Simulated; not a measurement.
# Vibrational modes of LiBeH₃

LiBeH₃, cubic, space group Pm3̄m (No. 221), with a = 3.156 Å. Drawn are three of the zone-centre modes. The arrows give direction and relative size of each atom's displacement. Modes computed with PBEsol by linear response (a plane-wave cutoff of 420 eV and 8 × 8 × 8 k-points), at the computed lattice constants.

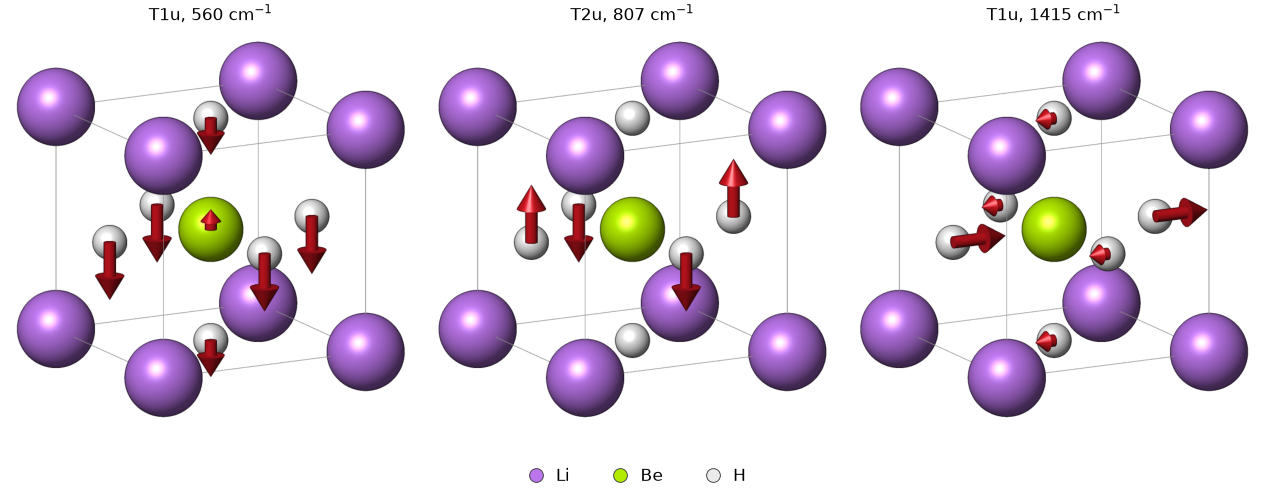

- The T1u mode at 560 cm⁻¹ is threefold, so the motion can also point elsewhere; in it H has 68 % of the kinetic energy. It absorbs infrared light.
- The T2u mode at 807 cm⁻¹ is threefold, so the motion can also point elsewhere; in it the Li atom and the Be atom stay at rest and the H atoms move. It absorbs no infrared light.
- The T1u mode at 1415 cm⁻¹ is threefold, so the motion can also point elsewhere; in it H has 99 % of the kinetic energy.
- The electric field that a polar vibration sets up near the zone centre splits off a longitudinal mode at a higher frequency, which isn't drawn here.

The structure was drawn up for calculations; no measured crystal of this kind stands behind it.

Run time: 7.8 s on 4 threads of Intel Xeon Platinum 8259CL at 2.50GHz (Skylake/Cascade Lake), shared host (DFPT phonons, PBEsol, LiBeH3, 5 atoms, k-mesh 8×8×8, cutoff 420 eV).
